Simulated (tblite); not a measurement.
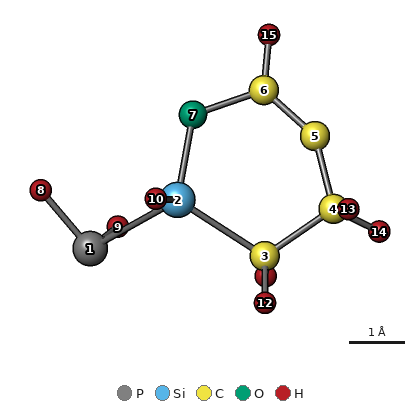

*The starting structure (ball-and-stick view, seen at a tilt; atoms are numbered from 1 in the order of the input).*

**Run report: C4H8OPSi, geometry relaxation**

System: C4H8OPSi, multiplicity 2.
Method: GFN2-xTB geometry optimisation, gas phase (tblite 0.8.0).

It belongs to a series of runs on one base structure; here: H removed from sp2 C.

**Log**
```
step      E/eV     max force
  0    -567.94826    1.667
  1    -568.04923    1.144
  2    -568.11594    0.717
  3    -568.13950    0.555
  4    -568.16715    0.441
  5    -568.17382    0.330
  6    -568.18078    0.165
  7    -568.18366    0.151
  8    -568.18594    0.094
  9    -568.18682    0.073
 10    -568.18744    0.072
 11    -568.18811    0.070
 12    -568.18889    0.082
 13    -568.18968    0.097
 14    -568.19053    0.097
 15    -568.19148    0.093
 16    -568.19253    0.106
 17    -568.19362    0.095
 18    -568.19469    0.089
 19    -568.19581    0.100
 20    -568.19698    0.086
 21    -568.19808    0.072
 22    -568.19910    0.081
 23    -568.20017    0.089
 24    -568.20149    0.093
 25    -568.20306    0.086
 26    -568.20468    0.121
 27    -568.20631    0.133
 28    -568.20827    0.130
 29    -568.21082    0.160
 30    -568.21331    0.135
 31    -568.21489    0.077
 32    -568.21561    0.063
 33    -568.21610    0.060
 34    -568.21678    0.070
 35    -568.21743    0.080
 36    -568.21787    0.060
 37    -568.21813    0.043
 38    -568.21832    0.035
 39    -568.21857    0.042
 40    -568.21870    0.035
 41    -568.21879    0.018
 42    -568.21886    0.018
 43    -568.21895    0.027
 44    -568.21906    0.038
 45    -568.21920    0.037
 46    -568.21932    0.025
 47    -568.21941    0.021
 48    -568.21946    0.016
 49    -568.21951    0.020
 50    -568.21955    0.020
 51    -568.21960    0.017
 52    -568.21965    0.021
 53    -568.21969    0.019
 54    -568.21971    0.012
 55    -568.21973    0.011
 56    -568.21976    0.019
 57    -568.21980    0.033
 58    -568.21985    0.036
 59    -568.21990    0.023
 60    -568.21994    0.013
 61    -568.21997    0.014
 62    -568.22002    0.030
 63    -568.22008    0.038
 64    -568.22015    0.029
 65    -568.22020    0.020
 66    -568.22025    0.020
 67    -568.22031    0.025
 68    -568.22036    0.025
 69    -568.22040    0.014
 70    -568.22044    0.014
 71    -568.22048    0.020
 72    -568.22053    0.027
 73    -568.22058    0.021
 74    -568.22061    0.015
 75    -568.22064    0.014
 76    -568.22067    0.022
 77    -568.22072    0.031
 78    -568.22080    0.032
 79    -568.22088    0.022
 80    -568.22096    0.027
 81    -568.22105    0.030
 82    -568.22116    0.030
 83    -568.22129    0.033
 84    -568.22143    0.027
 85    -568.22154    0.047
 86    -568.22168    0.039
 87    -568.22188    0.043
 88    -568.22210    0.118
 89    -568.22240    0.026
 90    -568.22262    0.029
 91    -568.22261    0.157
 92    -568.22309    0.041
 93    -568.22328    0.041
 94    -568.22009    0.380
 95    -568.22367    0.036
 96    -568.22393    0.032
 97    -568.21383    0.624
 98    -568.22438    0.026
 99    -568.22468    0.026
100    -568.22357    0.310
101    -568.22534    0.024
102    -568.22564    0.040
103    -568.22567    0.194
104    -568.22614    0.070
105    -568.22633    0.070
106    -568.22721    0.186
107    -568.22787    0.051
108    -568.22831    0.047
109    -568.22895    0.171
110    -568.22979    0.067
111    -568.23104    0.057
112    -568.22924    0.396
113    -568.23305    0.074
114    -568.23372    0.079
115    -568.23394    0.194
116    -568.23454    0.069
117    -568.23487    0.066
118    -568.23663    0.307
119    -568.23828    0.059
120    -568.23933    0.067
121    -568.22824    0.724
122    -568.24068    0.066
123    -568.24161    0.071
124    -568.23756    0.613
125    -568.24412    0.069
126    -568.24554    0.091
127    -568.24067    0.634
128    -568.24842    0.094
129    -568.24999    0.104
130    -568.24648    0.580
131    -568.25355    0.080
132    -568.25502    0.085
133    -568.25623    0.279
134    -568.25790    0.080
135    -568.25850    0.068
136    -568.25966    0.097
137    -568.26032    0.074
138    -568.26139    0.073
139    -568.26336    0.158
140    -568.26562    0.126
141    -568.26709    0.129
142    -568.26994    0.148
143    -568.27242    0.133
144    -568.27364    0.111
145    -568.27639    0.112
146    -568.27801    0.093
147    -568.28009    0.110
148    -568.28196    0.088
149    -568.28166    0.299
150    -568.28143    0.290
151    -568.28501    0.069
152    -568.28601    0.060
153    -568.28543    0.311
154    -568.28822    0.064
155    -568.28895    0.063
156    -568.29027    0.130
157    -568.29110    0.051
158    -568.29189    0.047
159    -568.29288    0.049
160    -568.29346    0.056
161    -568.29404    0.052
162    -568.29487    0.045
163    -568.29542    0.039
164    -568.29565    0.032
165    -568.29583    0.026
166    -568.29602    0.023
167    -568.29632    0.024
168    -568.29643    0.027
169    -568.29652    0.024
170    -568.29657    0.019
171    -568.29661    0.016
172    -568.29663    0.014
173    -568.29664    0.013
174    -568.29666    0.011
175    -568.29668    0.008
```

**Trajectory as extended XYZ (Å, eV, eV/Å), 7 of the 176 frames kept, from step=0 to step=175**
```
15
Properties=species:S:1:pos:R:3:forces:R:3 step=0 energy=-567.94826
P     2.8596   -0.5413   -0.1609    0.4900   0.3640   0.2880
Si    0.7968    0.0606   -0.7644   -0.3040   1.0100   0.5030
C    -0.4577   -1.2154   -0.0390    0.0300   0.0660  -0.3330
C    -1.8555   -0.5626    0.1944    0.9620   0.1180   0.1710
C    -1.6021    0.8307    0.5358   -1.5230   0.3820   0.5610
C    -0.7770    1.8237    0.4694   -0.0150  -0.6130   0.0380
O     0.4710    1.5825   -0.0965    0.6800  -0.9350  -0.7330
H     3.5022    0.6655   -0.5365   -0.3990  -0.5000   0.2810
H     2.7485   -0.1921    1.2069    0.0510   0.0130  -0.5810
H     0.6844    0.1124   -2.2287   -0.0710   0.1110   0.1030
H    -0.0689   -1.5601    0.9167   -0.0170  -0.0930   0.0680
H    -0.5540   -2.0870   -0.6974   -0.0150   0.1420   0.2160
H    -2.4661   -0.6364   -0.6977   -0.0980   0.0890  -0.2610
H    -2.3827   -1.0978    0.9979    0.1270   0.2120  -0.0790
H    -0.9028    2.8252    0.8782    0.1040  -0.3650  -0.2420
15
Properties=species:S:1:pos:R:3:forces:R:3 step=29 energy=-568.21082
P     2.9155   -0.5441   -0.2467    0.0230  -0.0460  -0.0310
Si    0.8005    0.0216   -0.7269   -0.0320   0.1230   0.0970
C    -0.4337   -1.1979    0.0532   -0.1240  -0.0120   0.0530
C    -1.8287   -0.5315    0.1124   -0.0280   0.0700  -0.0190
C    -1.7283    0.8487    0.5741    0.0290   0.0590  -0.0340
C    -0.7858    1.7374    0.5314    0.0300  -0.0440   0.0410
O     0.4754    1.4514   -0.0163   -0.0760   0.0390  -0.0030
H     3.4117    0.6863   -0.6194    0.0420   0.0290  -0.0130
H     2.8293   -0.1672    1.0802    0.0380   0.0070   0.0410
H     0.5913    0.1595   -2.1682   -0.0090  -0.0340  -0.0770
H    -0.1244   -1.4250    1.0734    0.0550  -0.0140   0.0500
H    -0.5083   -2.1451   -0.4742   -0.0540  -0.0400  -0.0340
H    -2.2953   -0.5284   -0.8765    0.0230  -0.0500  -0.0650
H    -2.4857   -1.1058    0.7745    0.0660  -0.0200   0.0050
H    -0.8378    2.7480    0.9071    0.0170  -0.0670  -0.0110
15
Properties=species:S:1:pos:R:3:forces:R:3 step=58 energy=-568.21985
P     2.9340   -0.5402   -0.2824    0.0080  -0.0010   0.0050
Si    0.8001    0.0250   -0.6863   -0.0330  -0.0120  -0.0080
C    -0.4467   -1.1913    0.0905    0.0080   0.0010   0.0000
C    -1.8391   -0.5222    0.0734    0.0080   0.0050  -0.0030
C    -1.7562    0.8537    0.5488    0.0000   0.0040   0.0010
C    -0.8012    1.7291    0.5593    0.0030   0.0040   0.0000
O     0.4607    1.4558    0.0113    0.0020   0.0020   0.0050
H     3.4249    0.6851   -0.6851    0.0060  -0.0060  -0.0010
H     2.9333   -0.1642    1.0488    0.0030   0.0080  -0.0020
H     0.5815    0.1216   -2.1358   -0.0010   0.0060   0.0100
H    -0.1670   -1.3899    1.1265    0.0040  -0.0090   0.0000
H    -0.5111   -2.1519   -0.4169    0.0070   0.0030   0.0000
H    -2.2470   -0.5265   -0.9418   -0.0090  -0.0080  -0.0090
H    -2.5219   -1.1022    0.7024   -0.0040   0.0040   0.0000
H    -0.8486    2.7261    0.9653   -0.0010   0.0000   0.0000
15
Properties=species:S:1:pos:R:3:forces:R:3 step=88 energy=-568.22210
P     2.9239   -0.5825   -0.1947    0.0460   0.1030   0.0360
Si    0.8097    0.0345   -0.6321   -0.0130  -0.0270  -0.0120
C    -0.4607   -1.1940    0.0834    0.0010   0.0020   0.0010
C    -1.8545   -0.5260    0.0456    0.0080   0.0020   0.0020
C    -1.7795    0.8504    0.5196   -0.0050  -0.0010   0.0160
C    -0.8197    1.7172    0.5899   -0.0050   0.0020   0.0110
O     0.4705    1.4379    0.1174    0.0180   0.0230  -0.0280
H     3.4735    0.4912   -0.8745   -0.0440  -0.0740   0.0430
H     3.0167    0.0713    1.0244   -0.0060  -0.0290  -0.0710
H     0.6125    0.1865   -2.0801   -0.0020   0.0030   0.0040
H    -0.2016   -1.4032    1.1231   -0.0160  -0.0260  -0.0030
H    -0.5135   -2.1483   -0.4371    0.0090   0.0060   0.0050
H    -2.2534   -0.5374   -0.9732    0.0140   0.0050  -0.0100
H    -2.5444   -1.1024    0.6705    0.0030  -0.0040  -0.0010
H    -0.8840    2.7129    0.9959   -0.0060   0.0140   0.0070
15
Properties=species:S:1:pos:R:3:forces:R:3 step=117 energy=-568.23487
P     2.9000   -0.5522    0.0457    0.0030   0.0620  -0.0020
Si    0.8192    0.0432   -0.5670   -0.0100  -0.0010  -0.0070
C    -0.4745   -1.2058    0.0639   -0.0040  -0.0070   0.0070
C    -1.8599   -0.5232    0.0176    0.0010  -0.0060  -0.0100
C    -1.7942    0.8241    0.5719    0.0130   0.0050  -0.0200
C    -0.8416    1.6977    0.6634   -0.0090  -0.0110  -0.0130
O     0.4471    1.4425    0.1753    0.0060  -0.0040   0.0130
H     3.4936    0.0367   -1.0553   -0.0320  -0.0260   0.0400
H     3.1275    0.5586    0.8409   -0.0100  -0.0290  -0.0580
H     0.6494    0.2071   -2.0175    0.0380   0.0280  -0.0130
H    -0.2407   -1.4750    1.0951   -0.0340   0.0010   0.0190
H    -0.5215   -2.1315   -0.5066    0.0020  -0.0030   0.0000
H    -2.2131   -0.4618   -1.0170    0.0070  -0.0090  -0.0020
H    -2.5839   -1.1331    0.5681    0.0270   0.0150   0.0240
H    -0.9119    2.6807    1.0997    0.0020  -0.0160   0.0220
15
Properties=species:S:1:pos:R:3:forces:R:3 step=146 energy=-568.27801
P     2.9000   -0.2823    0.3268    0.0310  -0.0110  -0.0510
Si    0.8387    0.0964   -0.4526   -0.0570  -0.0250  -0.0150
C    -0.4712   -1.2016    0.0378    0.0270  -0.0430  -0.0200
C    -1.8532   -0.5187   -0.0601    0.0190   0.0240   0.0150
C    -1.8291    0.7857    0.5926   -0.0830  -0.0250   0.0000
C    -0.8901    1.6536    0.8014    0.0220   0.0240  -0.0080
O     0.4116    1.4505    0.3419    0.0400  -0.0160  -0.0210
H     3.3949   -0.7181   -0.8918   -0.0430   0.0250   0.0790
H     3.2878    1.0258    0.0998    0.0440  -0.0440  -0.0100
H     0.7209    0.3069   -1.9060    0.0090   0.0610   0.0030
H    -0.3067   -1.5377    1.0636   -0.0110   0.0430  -0.0320
H    -0.4814   -2.0875   -0.5953    0.0230  -0.0120   0.0210
H    -2.1372   -0.3917   -1.1104    0.0090   0.0040   0.0260
H    -2.6076   -1.1632    0.4025    0.0090   0.0030   0.0150
H    -0.9816    2.5898    1.3279   -0.0370  -0.0090  -0.0010
15
Properties=species:S:1:pos:R:3:forces:R:3 step=175 energy=-568.29668
P     2.8838   -0.1947    0.3769    0.0000  -0.0070   0.0040
Si    0.8401    0.2304   -0.4227    0.0000   0.0010   0.0010
C    -0.4075   -1.1477    0.0035    0.0020   0.0010  -0.0010
C    -1.8256   -0.5402   -0.0765   -0.0010  -0.0010   0.0030
C    -1.8725    0.7527    0.5962    0.0020   0.0000   0.0010
C    -0.9794    1.6588    0.8438    0.0000   0.0040   0.0000
O     0.3449    1.5286    0.4213   -0.0040   0.0020   0.0010
H     3.1881   -1.0931   -0.6278    0.0020  -0.0010  -0.0030
H     3.4705    0.8574   -0.2979    0.0040   0.0020   0.0010
H     0.7436    0.5331   -1.8608   -0.0020   0.0030  -0.0060
H    -0.2275   -1.4910    1.0238   -0.0030   0.0020  -0.0030
H    -0.3611   -2.0208   -0.6449   -0.0050  -0.0020   0.0010
H    -2.1242   -0.4128   -1.1218    0.0060  -0.0030   0.0000
H    -2.5390   -1.2318    0.3834    0.0030  -0.0040   0.0010
H    -1.1386    2.5792    1.3816   -0.0010   0.0030   0.0000
```

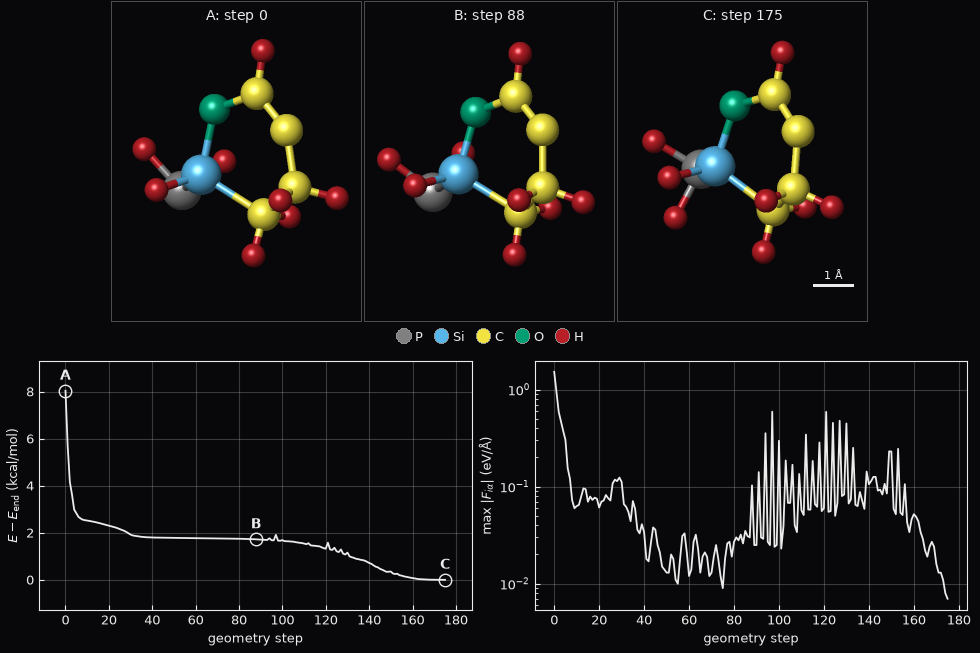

*Frames of the relaxation (ball-and-stick view, seen at a tilt) above the curves, on which the letters mark them (steps are counted from 0).*

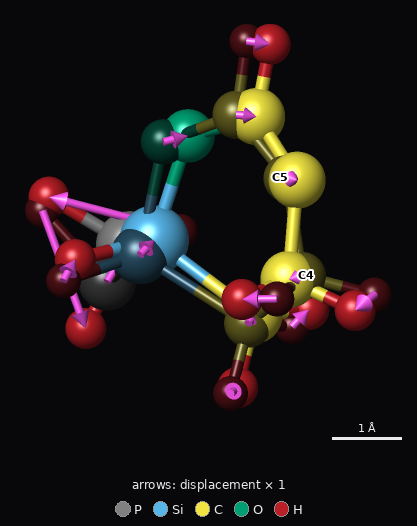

*Start (faint) and end (solid) with the displacements as pink arrows, at true length (ball-and-stick view, seen at a tilt). The two geometries are laid on each other by the best rigid fit.*

H9 moves most after the best rigid fit: 2.03 Å. By element the largest moves are H 2.03 Å, P 0.68 Å, O 0.38 Å, Si 0.35 Å, C 0.30 Å. Among the contacts that change: Si2–O7 1.694 → 1.626 Å, P1–H8 1.418 → 1.382 Å, Si2–C3 1.931 → 1.907 Å, C3–C4 1.560 → 1.545 Å. Among the angles that change: C4–C5–C6 146.5° → 133.3°, P1–Si2–H10 110.5° → 116.6°, C5–C6–O7 117.4° → 122.0°. After 175 geometry steps the energy has fallen by 8.03 kcal/mol. The largest force component goes from 1.5 to 0.007 eV/Å. (Atoms are counted from 1 in the order of the input.)

This output came from the following input.

**Input file**
```
{"job": {"kind": "relax", "xc": "GFN2-xTB", "basis": "xTB"}, "charge": 0, "multiplicity": 2}
P      2.859600    -0.541300    -0.160900
Si     0.796800     0.060600    -0.764400
C     -0.457700    -1.215400    -0.039000
C     -1.855500    -0.562600     0.194400
C     -1.602100     0.830700     0.535800
C     -0.777000     1.823700     0.469400
O      0.471000     1.582500    -0.096500
H      3.502200     0.665500    -0.536500
H      2.748500    -0.192100     1.206900
H      0.684400     0.112400    -2.228700
H     -0.068900    -1.560100     0.916700
H     -0.554000    -2.087000    -0.697400
H     -2.466100    -0.636400    -0.697700
H     -2.382700    -1.097800     0.997900
H     -0.902800     2.825200     0.878200
```

The first line tells a small driver script what to run in tblite; the rest is the geometry in Å.

Launch command:
```bash
OMP_NUM_THREADS=1 python <driver script> task.json out
```

**Key numbers**

- outcome: converged
- total energy: −568.2967 eV
- hardware: 1 CPU thread, shared host
- wall time: 1.3 s
- peak memory: 0.18 GiB

Hardware: one thread of Intel Xeon Platinum 8581C. The machine was shared with other jobs.
